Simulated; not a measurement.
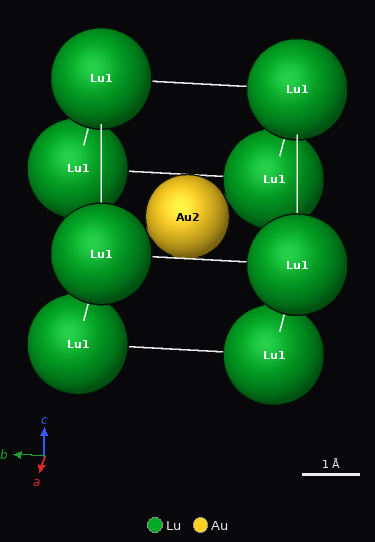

The input geometry (spheres-only view of the cell of the calculation, seen at an oblique angle; atoms are numbered from 1 in the order of the input). An atom can appear more than once, as a periodic image.

# Single-point calculation of LuAu

System: LuAu (Pm-3m, 2 atoms in the cell).
Method: DFT, PBE, plane waves, PAW, no spin polarisation.

The structure was built on a prototype by a generator; it need not be a known phase. Some settings of this run were made unusual or wrong on purpose. Figures and captions count atoms from 1; the log counts them from 0 in places.

What the program printed:
```
Engine: dft, aarch64-unknown-linux-gnu
Pseudopotentials: kind: paw
Pseudopotential: Lu, paw, valence charge 25, recommended cutoff 420 eV (normal), Lu.paw
Pseudopotential: Au, paw, valence charge 19, recommended cutoff 420 eV (normal), Au.paw
Functional definition: PBE
  parameter kappa = 0.804
  parameter beta = 0.06672455060314922
  exchange = pbe_x(kappa = kappa, mu = beta*pi^2/3)
  correlation = pbe_c(beta = beta)
Crystal: 2 atoms, lattice volume = 42.710 Å³
Basis set: ecut = 420 eV, 847 PW (Γ), exchange–correlation on 48×48×48 points (8 copies of the dense FFT grid, shifted against one another)
Bands: 27, of which v1, the nominal top of the filled ones, is band 22 counted from 1 (21 counted from 0)
Symmetry: 48 space group operations
Space group: Pm-3m (ITA 221), of the structure as read, at distance tolerance 3.5e-5 Å
k-points: 56 of 1000
Non-local potential: Lu, projectors of the file, l = 0: 3, l = 1: 2, l = 2: 2, l = 3: 3
Non-local potential: Au, projectors of the file, l = 0: 3, l = 1: 2, l = 2: 2, l = 3: 1
PAW form: soft (Blöchl's): semilocal exchange-correlation on the pseudo side does not see the compensation charge
PAW one-centre angular grid: Lu, 590 points (default); XC on 64 Gauss nodes
PAW one-centre angular grid: Au, 590 points (default); XC on 64 Gauss nodes
Initial density: superposition of atomic densities (neutral atoms: chi_scale 0, normalization atom), corrected by the library's trained network
Initial wavefunctions: pseudopotential atomic-orbital guess
Functional: x = pbe(κ = 0.804, μ = 0.2195149727645171), c = pbe(β = 0.06672455060314922)
SCF iter   1: F=—  HF=-27883.039345 eV  |F-HF|=—  |Δ(HF+E_count)|=         —  Δρ=5.60e-3  dr2=9.69e-3  ethr=1.77e-3  ⟨swp⟩=5.0  Hψ=6602  notcnv=0  defer=138
preconditioner: auto → Resta (q_TF=auto, 2.742 Å⁻¹)  ε∞=8.4  [insulator: Δε(μ)=0.000 eV  Ē_g=12.192 eV  n_scr=18 (ndim 8)  ℏωp=33.1 eV  f_vac=0.000  ε∞_Penn≈8.4]
SCF iter   2: F=—  HF=-27883.038956 eV  |F-HF|=—  |Δ(HF+E_count)|=   3.89e-4  Δρ=3.61e-3  dr2=4.42e-3  ethr=2.20e-5  ⟨swp⟩=2.9  Hψ=3488  notcnv=0  defer=157
SCF iter   3: F=—  HF=-27883.039729 eV  |F-HF|=—  |Δ(HF+E_count)|=   7.73e-4  Δρ=7.85e-4  dr2=1.66e-4  ethr=1.01e-5  ⟨swp⟩=3.0  Hψ=2450  notcnv=0  defer=162
SCF iter   4: F=—  HF=-27883.039488 eV  |F-HF|=—  |Δ(HF+E_count)|=   2.41e-4  Δρ=4.33e-4  dr2=3.86e-5  ethr=3.78e-7  ⟨swp⟩=3.1  Hψ=3371  notcnv=0  defer=161
SCF iter   5: F=—  HF=-27883.039483 eV  |F-HF|=—  |Δ(HF+E_count)|=   4.90e-6  Δρ=1.57e-4  dr2=8.90e-6  ethr=8.77e-8  ⟨swp⟩=2.1  Hψ=2676  notcnv=0  defer=130
SCF iter   6: F=—  HF=-27883.039482 eV  |F-HF|=—  |Δ(HF+E_count)|=   5.50e-7  Δρ=4.65e-5  dr2=6.66e-7  ethr=2.02e-8  ⟨swp⟩=2.0  Hψ=2617  notcnv=0  defer=131
SCF iter   7: F=-27883.039482 eV  HF=-27883.039482 eV  |F-HF|=7.84e-9  |Δ(HF+E_count)|=   5.97e-7  Δρ=1.21e-5  dr2=4.68e-8  ethr=2.27e-10  ⟨swp⟩=13.2  Hψ=11295  notcnv=0
WARN: a fill by count may have filled part of one level: at k-index 52 the highest filled band, 17.136135 eV, and the lowest empty band, 17.136135 eV, stand 0.000e0 eV apart, within the solve's uncertainty, 3.162e-4 eV. If they are one level, whatever splits it, however little, can move the result. A smearing (`scf.occupations.method` with a `width`) well over the split that the run's distortions make, where the deck can take one, can fill the level evenly. On an open shell (a free atom, a radical) an even fill, a smearing's or one that the run's symmetry operations hold, can lie tenths of an eV above a state that splits the level, and an energy difference taken against it is then off by as much. To look for that state on an open shell, re-run with `crystal.symmetry.detect: false`, without `crystal.symmetry.time_reversal: true` (on a non-collinear deck from a starting moment too), where the deck allows it, and compare the energies; that run can end on one of several states, or fail to converge. If the gap is true, a tighter SCF threshold (`scf.convergence.dr2_threshold`, or `saddle.dr2_threshold`, `phonons.dr2_threshold` by `fd` or `hamiltonian.hubbard.lr.dr2_threshold` where that key governs the SCF) lowers that uncertainty; where it stays it is the eigensolver's: a larger `scf.n_extra_bands` or, on support functions, `scf.eigensolver.kind: davidson` lowers it. See `scf.occupations.method`, Limitations, in the input reference
SCF 1 converged in 7 iterations: F = -27883.039482 eV  dr2 = 4.68e-8
  greatest PAW one-centre occupation: 1.000 electrons in one spin orbital (limit 2), on the Au atom at site 1 (counted from 0), in its partial waves of l = 0
```

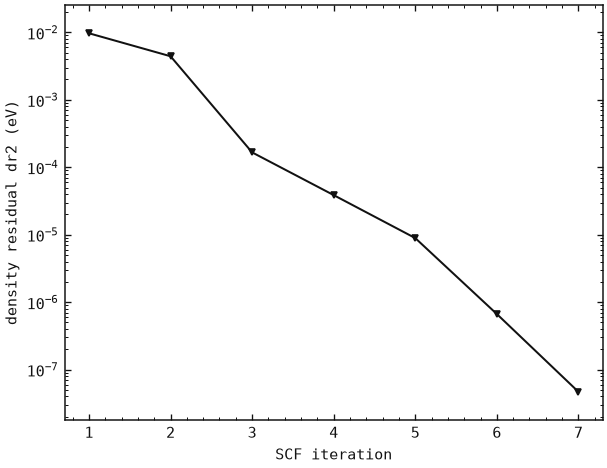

Convergence of the self-consistent field: density residual dr2 against the SCF iteration. The residual falls at every step.

```
SCF converged after 7 iterations
Free energy (F): -27883.039482 eV
Harris-Foulkes:  -27883.039482 eV  (|F-HF|=7.84e-9)
Internal energy: -27883.039482 eV  (E = F + TS)
E sigma→0 (E₀):  -27883.039482 eV
Fermi energy:    19.467769 eV
--- Per-component energies (eV) ---
  E_band       = -168.884302
  E_kinetic    = 1025.144649
  E_local      = -8095.109920  (includes V_loc(G=0)·N_el)
  E_nonlocal   = 647.438003
  E_hartree    = 3398.909010
  E_xc         = -448.195697
  E_vxc        = -536.157732  (∫ρ·V_xc dr)
  E_paw        = -17079.754832  (= ΣΔE_a)
  E_vpaw       = -8.025599  (= ΣTr[D̂ρ^β])
  E_aug_tail   = 0.001446  (compensation charges beyond the density's cutoff)
  E_ewald      = -7331.472140
  E_smearing   = -0.000000  (= −TS)
  E_closure    = -0.000000  (closes the sum)
  Σ components = -27883.039482   (vs F -27883.039482, Δ=0.00e0)
--- Forces (eV/Å), atoms counted from 1 ---
  atom   1  Lu    -0.00000000     0.00000000    -0.00000000
  atom   2  Au     0.00000000    -0.00000000    -0.00000000
  max |Σ_I F_I| component: 1.27e-28 eV/Å
--- Stress (GPa, compression-positive) ---
        5.950161       0.000000       0.000000
        0.000000       5.950161       0.000000
        0.000000       0.000000       5.950161
  P = ⅓ Tr σ = 5.9502 GPa (59.502 kbar)
--- Band table (eV; the first three rows and the last of 56) ---
  k-point 0: bands = ["-88.0420", "-39.4503", "-39.4503", "-39.4503", "-38.3046", "-8.9004", "-8.9004", "-8.9004", "9.7540", "12.2812", "12.2812", "12.9483", "12.9483", "12.9483", "12.9607", "12.9607", "12.9607", "12.9753", "13.6463", "13.6463", "13.6463", "19.4678", "19.4678", "23.4984", "23.4984", "23.4984", "24.0482"]
  k-point 1: bands = ["-88.0420", "-39.4516", "-39.4502", "-39.4502", "-38.3034", "-8.9260", "-8.8989", "-8.8989", "9.9289", "12.3014", "12.3668", "12.9400", "12.9400", "12.9551", "12.9570", "12.9578", "12.9578", "12.9700", "13.6409", "13.6409", "13.6844", "19.3722", "19.4221", "22.4663", "22.4663", "23.3203", "23.4372"]
  k-point 2: bands = ["-88.0420", "-39.4550", "-39.4501", "-39.4501", "-38.3002", "-8.9922", "-8.8948", "-8.8948", "10.4333", "12.3497", "12.5998", "12.9029", "12.9029", "12.9100", "12.9499", "12.9649", "12.9649", "13.0364", "13.6292", "13.6292", "13.7771", "18.9466", "19.1186", "21.4123", "21.4123", "22.5478", "23.2781"]
  k-point 55: bands = ["-88.0416", "-39.4586", "-39.4586", "-39.4586", "-38.2791", "-9.0979", "-9.0979", "-9.0979", "12.8852", "12.8986", "12.8986", "12.8986", "12.9487", "12.9487", "12.9487", "12.9845", "12.9845", "12.9845", "14.4314", "14.4314", "16.4892", "16.4892", "16.4892", "18.6260", "24.6315", "24.6315", "25.1956"]
```

The run was set up as follows.

The input:
```yaml
crystal:
  lattice:
    - [3.495498976, 0.0, 0.0]
    - [0.0, 3.495498976, 0.0]
    - [0.0, 0.0, 3.495498976]
  atoms:
    - { symbol: Lu, position: [0.0, 0.0, 0.0] }
    - { symbol: Au, position: [0.5, 0.5, 0.5] }
basis:
  ecutwfc: 420
  ecutrho_ratio: 4
kpoints:
  mp_grid: { grid: [10, 10, 10] }
hamiltonian:
  xc: pbe
scf:
  occupations: { method: fixed }
  max_iter: 60
output:
  forces: true
  stress: true
```

Launched with:
```bash
dft run input.yaml --threads 4 --pin off --max-ram 9216MiB --backend cpu --events-out ev --progress --plain --runs-dir out
```

Outcome:

| quantity | value |
| --- | --- |
| outcome | converged |
| space group (tolerance 0.01 Å) | Pm-3m (221) |
| electrons treated | 44 |
| free energy | −27883.0395 eV |
| Fermi energy | 19.468 eV |
| pressure | 5.95 GPa |
| largest force (length of the vector) | under 0.001 eV/Å |
| hardware | 4 threads of Arm Neoverse V1, 24 GiB of memory available, shared host |
| wall time | 1.9 s (CPU time 6.5 s) |
| peak memory | 0.37 GiB |

The input was spoiled on purpose: fixed occupations whatever the gap (`scf.occupations`). Fixed occupations are valid only where a gap stays open. The program still converged, but the numbers can't be taken as results for the intended system. Notes on the run: filled and empty bands overlap.
